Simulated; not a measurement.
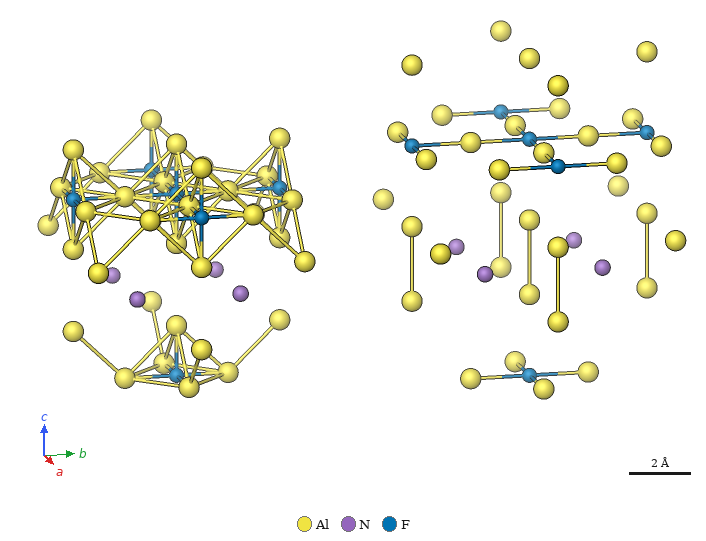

Two geometries of crystalline Al4NF (a generated structure, set up in P4/mmm) (coarse preliminary run), drawn at one scale. One is the start of a relaxation, the other its converged end. Style: ball-and-stick. Shown: the atoms within 5.0 Å of the atom that moves most (axes of the cell of the calculation), slightly off an axis.

All numbers below come from DFT PBE, scalar-relativistic, plane waves, PAW. (plane-wave cutoff 420 eV; k-point mesh 6 × 6 × 4; occupations gaussian; smearing width 0.1 eV; collinear spin; cell and atoms relaxed; force threshold 0.04 eV/Å; at most 70 steps)

**Which one is relaxed?**

The right one is the relaxed one. After 11 accepted moves (14 points after the start) the energy has fallen by 1483 meV per atom. The largest force component goes from 11 to 0.0047 eV/Å. The pressure goes from 59.65 to 0.08 GPa. The SCF was repeated 3 times at an unchanged geometry on a basis and grid sized afresh for the cell, which shifted the energy by 80.0 meV per atom at most. The largest moves relative to the cell, 0.55 Å, are those of Al atoms. N and F stay in place. The drawn cell changes as follows: a = b 3.517 → 4.005 Å (+13.9 %), c 6.181 → 8.039 Å (+30.1 %); the volume changes by +68.6 %. Near-neighbour distances that change, for instance: Al–F 1.692 → 2.751 Å, Al–Al 2.440 → 3.402 Å, Al–Al 2.487 → 2.832 Å, Al–Al 2.797 → 2.538 Å. Near contacts open, among them: Al–F (1.69 → 2.75 Å). The space group stays P4/mmm (No. 123). Cost: 4 min on 1 thread of Intel(R) Xeon(R) Processor @ 2.50GHz (Skylake/Cascade Lake) (shared host), peak memory 0.48 GiB.
